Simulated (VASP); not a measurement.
# F on Cu(100): which site?, part 3 of 6

Which site of Cu(100) does F prefer, and what does it do to the work function?

VASP 6.6.1, plane waves and PAW; the level of theory is named at each step.

So far. Step 2 (The bulk reference): Energy at zero smearing: -3.25515 eV. Step 3 (Surface relaxation): The run ended after 7 ionic steps, 0.022 eV below its first step, once the forces on the free atoms met EDIFFG = -0.03.

## (4) Vacuum level and density of states

Level of this step: RPBE; plane waves and PAW (Cu) (VASP).

A static run writes the electrostatic potential without exchange and correlation (LVHAR), which is flat in the vacuum and gives the level to count from. The dipole correction cancels the field that unlike faces would set up across the vacuum.

INCAR

```
SYSTEM = Cu
PREC = Normal
ENCUT = 440
EDIFF = 1E-06
NELM = 120
ISMEAR = 1
SIGMA = 0.15
LREAL = Auto
ALGO = Fast
GGA = RP
NBANDS = 109
LASPH = .TRUE.
LORBIT = 11
LWAVE = .FALSE.
LCHARG = .FALSE.
KPAR = 2
NCORE = 2
IDIPOL = 3
LDIPOL = .TRUE.
DIPOL = 0.5 0.5 0.5
LVHAR = .TRUE.
LVACPOTAV = .TRUE.
NEDOS = 1500
```

POSCAR

```
Cu
1.0
    5.2047758264      0.0000000000      0.0000000000
    0.0000000000      5.2047758264      0.0000000000
    0.0000000000      0.0000000000     20.5204984221
Cu
16
Selective dynamics
Direct
    0.2500000000      0.2500000000      0.3654882000  F F F
    0.7500000000      0.2500000000      0.3654882000  F F F
    0.2500000000      0.7500000000      0.3654882000  F F F
    0.7500000000      0.7500000000      0.3654882000  F F F
    0.0000000000      0.0000000000      0.4551627300  F F F
    0.5000000000      0.0000000000      0.4551627300  F F F
    0.0000000000      0.5000000000      0.4551627300  F F F
    0.5000000000      0.5000000000      0.4551627300  F F F
    0.2500000000      0.2500000000      0.5461515398  T T T
    0.7500000000      0.2500000000      0.5461515398  T T T
    0.2500000000      0.7500000000      0.5461515398  T T T
    0.7500000000      0.7500000000      0.5461515398  T T T
    0.0000000000      0.0000000000      0.6332724412  T T T
    0.5000000000      0.0000000000      0.6332724412  T T T
    0.0000000000      0.5000000000      0.6332724412  T T T
    0.5000000000      0.5000000000      0.6332724412  T T T
```

KPOINTS

```
Automatic mesh
0
Gamma
5 5 1
0 0 0
```

Potentials, in the order of the species: Cu (PBE family, release 64).

Started as:

```
$ mpirun -np 4 vasp_std
```

What it wrote:

```text
[... set-up lines as in an earlier step ...]
 entering main loop
       N       E                     dE             d eps       ncg     rms          rms(c)
DAV:   1     0.153915994067E+04    0.15392E+04   -0.67304E+04  1308   0.176E+03
DAV:   2     0.123599451166E+03   -0.14156E+04   -0.13660E+04  1308   0.401E+02
DAV:   3    -0.496375245075E+02   -0.17324E+03   -0.15797E+03  1349   0.192E+02
DAV:   4    -0.580601990861E+02   -0.84227E+01   -0.82524E+01  1456   0.576E+01
DAV:   5    -0.582686086568E+02   -0.20841E+00   -0.20763E+00  1512   0.743E+00    0.263E+01
RMM:   6    -0.526792762736E+02    0.55893E+01   -0.12192E+02  1399   0.871E+01    0.152E+01
RMM:   7    -0.478534178293E+02    0.48259E+01   -0.25616E+01  1353   0.436E+01    0.233E+00
RMM:   8    -0.479106475135E+02   -0.57230E-01   -0.19716E+00  1438   0.660E+00    0.238E+00
RMM:   9    -0.478759343865E+02    0.34713E-01   -0.59537E-01  1441   0.494E+00    0.670E-01
RMM:  10    -0.478938423242E+02   -0.17908E-01   -0.23025E-01  1701   0.176E+00    0.707E-01
RMM:  11    -0.478738460722E+02    0.19996E-01   -0.27216E-02  1439   0.105E+00    0.344E-01
RMM:  12    -0.478684676792E+02    0.53784E-02   -0.11842E-02  1471   0.657E-01    0.257E-01
RMM:  13    -0.478662598562E+02    0.22078E-02   -0.78253E-03  1452   0.545E-01    0.202E-01
RMM:  14    -0.478644655390E+02    0.17943E-02   -0.46381E-03  1464   0.411E-01    0.731E-02
RMM:  15    -0.478640455513E+02    0.41999E-03   -0.18540E-03  1714   0.182E-01    0.506E-02
RMM:  16    -0.478639961340E+02    0.49417E-04   -0.94101E-04  1514   0.112E-01    0.414E-02
RMM:  17    -0.478642051821E+02   -0.20905E-03   -0.21477E-04  1474   0.751E-02    0.190E-02
RMM:  18    -0.478645110747E+02   -0.30589E-03   -0.11082E-04  1492   0.431E-02    0.102E-02
RMM:  19    -0.478645423639E+02   -0.31289E-04   -0.35085E-05  1510   0.270E-02    0.400E-03
RMM:  20    -0.478646181867E+02   -0.75823E-04   -0.29927E-05  1455   0.193E-02    0.650E-03
RMM:  21    -0.478646489816E+02   -0.30795E-04   -0.80141E-06  1368   0.185E-02    0.196E-03
RMM:  22    -0.478647081754E+02   -0.59194E-04   -0.50696E-06  1072   0.939E-03    0.257E-03
RMM:  23    -0.478647279663E+02   -0.19791E-04   -0.14218E-06   914   0.687E-03    0.796E-04
RMM:  24    -0.478647395084E+02   -0.11542E-04   -0.81155E-07   904   0.370E-03    0.916E-04
RMM:  25    -0.478647422141E+02   -0.27057E-05   -0.32135E-07   846   0.380E-03    0.592E-04
RMM:  26    -0.478647426983E+02   -0.48424E-06   -0.95883E-08   825   0.180E-03
 -----------------------------------------------------------------------------
|                                                                             |
|           W    W    AA    RRRRR   N    N  II  N    N   GGGG   !!!           |
|           W    W   A  A   R    R  NN   N  II  NN   N  G    G  !!!           |
|           W    W  A    A  R    R  N N  N  II  N N  N  G       !!!           |
|           W WW W  AAAAAA  RRRRR   N  N N  II  N  N N  G  GGG   !            |
|           WW  WW  A    A  R   R   N   NN  II  N   NN  G    G                |
|           W    W  A    A  R    R  N    N  II  N    N   GGGG   !!!           |
|                                                                             |
|     Did not find any points to average over, which means that no vacuum     |
|     field-free region was found. Please increase the size of  your cell     |
|     in the dimension of the dipole correction to obtain accurate            |
|     workfunction values.                                                    |
|                                                                             |
 -----------------------------------------------------------------------------

   1 F= -.47864743E+02 E0= -.47862336E+02  d E =-.722052E-02
```

Wall time 39 s (4 MPI ranks of AMD EPYC 9R45, shared host); peak memory 0.92 GiB; 2.3 min of CPU time.

From OUTCAR (step 4):

```text
 Subroutine GETGRP returns: Found  8 space group operations
 (whereof  8 operations were pure point group operations)

The static configuration has the point symmetry C_4v.

 Found      6 irreducible k-points:

   NELECT =     176.0000    total number of electrons

 dipolmoment           0.000000      0.000000     -0.002618 electrons x Angstroem

 E-fermi :  -0.1545

 k-point     1 :       0.0000    0.0000    0.0000
  band No.  band energies     occupation
    ...
     88      -0.4622      2.01348
     89      -0.1906      1.39462
     90      -0.1906      1.39462
     91      -0.1624      1.08911
     92      -0.1624      1.08911
     93       1.0568     -0.00000
     94       2.3108     -0.00000
     95       2.3108     -0.00000
     96       2.9810      0.00000
     97       2.9810      0.00000
    ...

 k-point     2 :       0.2000    0.0000    0.0000
  band No.  band energies     occupation
    ...
     84      -1.4172      2.00000
     85      -1.3951      2.00000
     86      -0.2361      1.78646
     87      -0.2334      1.76793
     88      -0.1762      1.24228
     89       0.0022     -0.05833
     90       0.2049     -0.00364
     91       0.2219     -0.00222
     92       1.4634     -0.00000
     93       1.4814     -0.00000
    ...

  Total       -5.8055140     -5.8055140     -3.0615710      0.0000000      0.0000000     -0.0000000
  in kB      -16.7324406    -16.7324406     -8.8239483      0.0000000      0.0000000     -0.0000000
  external PRESSURE =     -14.0962765 kB  Pullay stress =       0.0000000 kB

 POSITION                                       TOTAL-FORCE (eV/Angst)
 -----------------------------------------------------------------------------------
      1.30119      1.30119      7.50000         0.000000     -0.000000      0.192718
      3.90358      1.30119      7.50000         0.000000     -0.000000      0.192718
      1.30119      3.90358      7.50000        -0.000000      0.000000      0.192718
      3.90358      3.90358      7.50000         0.000000      0.000000      0.192718
      0.00000      0.00000      9.34017        -0.000000      0.000000     -0.145423
      2.60239      0.00000      9.34017        -0.000000      0.000000     -0.145423
      0.00000      2.60239      9.34017        -0.000000     -0.000000     -0.145423
      2.60239      2.60239      9.34017         0.000000      0.000000     -0.145423
      1.30119      1.30119     11.20730         0.000000      0.000000     -0.018838
      3.90358      1.30119     11.20730        -0.000000      0.000000     -0.018838
      1.30119      3.90358     11.20730         0.000000     -0.000000     -0.018838
      3.90358      3.90358     11.20730         0.000000     -0.000000     -0.018838
      0.00000      0.00000     12.99507         0.000000      0.000000     -0.028457
      2.60239      0.00000     12.99507         0.000000      0.000000     -0.028457
      0.00000      2.60239     12.99507        -0.000000      0.000000     -0.028457
      2.60239      2.60239     12.99507        -0.000000      0.000000     -0.028457
 -----------------------------------------------------------------------------------
    total drift:                                0.000000      0.000000     -0.009358

  FREE ENERGIE OF THE ION-ELECTRON SYSTEM (eV)
  ---------------------------------------------------
  free  energy   TOTEN  =       -47.8647426983 eV

  energy  without entropy=      -47.8575221791  energy(sigma->0) =      -47.86233586

 vacuum level on the upper side and lower side of the slab         4.138         4.156

 total charge
# of ion       s       p       d       tot
------------------------------------------
    1        0.424   0.228   9.211   9.863
    2        0.424   0.228   9.211   9.863
    3        0.424   0.228   9.211   9.863
    4        0.424   0.228   9.211   9.863
    5        0.418   0.335   9.171   9.924
    6        0.418   0.335   9.171   9.924
    7        0.418   0.335   9.171   9.924
    8        0.418   0.335   9.171   9.924
    9        0.423   0.344   9.171   9.938
   10        0.423   0.344   9.171   9.938
   11        0.423   0.344   9.171   9.938
   12        0.423   0.344   9.171   9.938
   13        0.428   0.238   9.211   9.877
   14        0.428   0.238   9.211   9.877
   15        0.428   0.238   9.211   9.877
   16        0.428   0.238   9.211   9.877
--------------------------------------------------
tot          6.772   4.583 147.059 158.414

[... 7 parts as in an earlier step ...]

[... 5 further parts left out ...]
```

This step gave:

```yaml
electronic_cycles: 26
fermi_energy: -0.1545 eV
dipole_moment: 0, 0, -0.002618 e·Å
vacuum_levels: 4.138, 4.156 eV
work_functions_of_the_upper_and_lower_face: 4.292, 4.310 eV
```

The planar average of the electrostatic potential oscillates, so the rows of the table below give means over windows of 1 Å about each position, cut where the curve ends. Its maxima inside the range that stand out by 2 % of the span (Å: eV): 8.5: -1.06, 10.3: -0.789, 12.1: -1.65. Its minima: 7.5: -12.0, 9.3: -12.1, 11.2: -12.2, 13.0: -12.0.

Zero at the Fermi level. Table of planar average of the electrostatic potential by height; means over each step:

```csv
height (Å),planar average of the electrostatic potential (eV)
0,4.31
1,4.31
2,4.31
3,4.31
4,4.30
5,4.23
6,3.33
7,-5.87
8,-6.48
9,-8.33
10,-4.99
11,-9.45
12,-4.76
13,-9.99
14,0.548
15,4.01
16,4.27
17,4.29
18,4.29
19,4.29
20,4.29
```

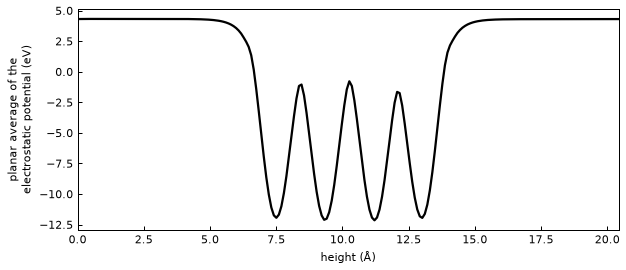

Planar average of the electrostatic potential, plotted against height.

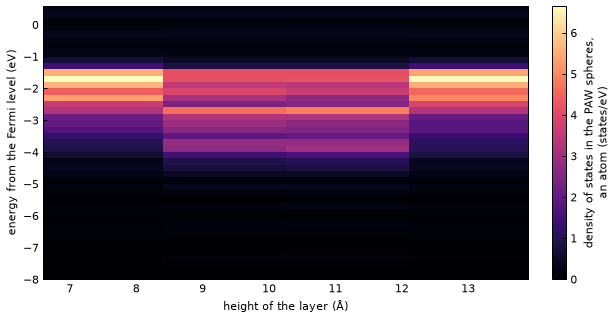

Density of states in the PAW spheres, an atom over height of the layer and energy from the Fermi level.

Force by atom:

```
atom  x (eV/Å)  y (eV/Å)  z (eV/Å)   size
 Cu1     0.000     0.000     0.193  0.193
 Cu2     0.000     0.000     0.193  0.193
 Cu3     0.000     0.000     0.193  0.193
 Cu4     0.000     0.000     0.193  0.193
 Cu5     0.000     0.000    -0.145  0.145
 Cu6     0.000     0.000    -0.145  0.145
 Cu7     0.000     0.000    -0.145  0.145
 Cu8     0.000     0.000    -0.145  0.145
 Cu9     0.000     0.000    -0.019  0.019
Cu10     0.000     0.000    -0.019  0.019
Cu11     0.000     0.000    -0.019  0.019
Cu12     0.000     0.000    -0.019  0.019
Cu13     0.000     0.000    -0.028  0.028
Cu14     0.000     0.000    -0.028  0.028
Cu15     0.000     0.000    -0.028  0.028
Cu16     0.000     0.000    -0.028  0.028
```

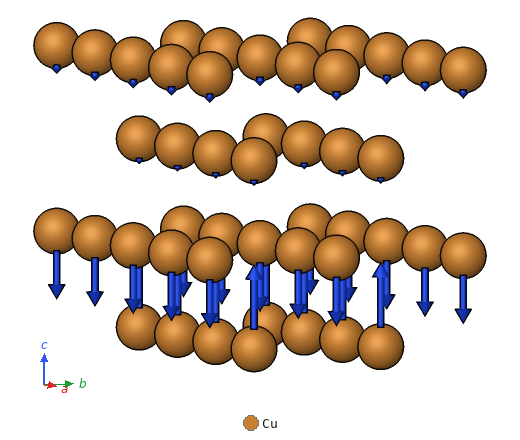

Force as arrows, the longest 0.193 eV/Å. 2×1×1 cells are drawn. Some periodic images of atoms are drawn too.

The map of layer states is cut here 0.5 eV above the Fermi level, so it leaves out the states above that.

The vacuum level lies 4.29 eV above the Fermi level at the upper face; both faces agree, as the slab has next to no dipole.

The program found no field-free point at its default tolerance, but its printed level agrees with the flat part of the planar average.

On this mesh the fine structure of the density of states is sampling noise, and high empty states may be cut by the number of bands.

(Continued in part 4 of 6.)

[Lines on the potential files, build, host, timing and source positions are cut from VASP's logs without a mark.]

[Logs are printed without paths, hosts, clocks, repeated set-up lines and the standing remarks that a program may print on its own settings, such as how far it seeks lower states.]

[Hosts, paths, dates, database ids (printed as entryN), source tags and the programs' standing remarks are cut or masked in the printed files.]

[Runs that stopped without an error message from VASP are left out.]

[In band tables of VASP the shares of atoms and orbitals are scaled to a sum of 1 inside the atoms' spheres.]
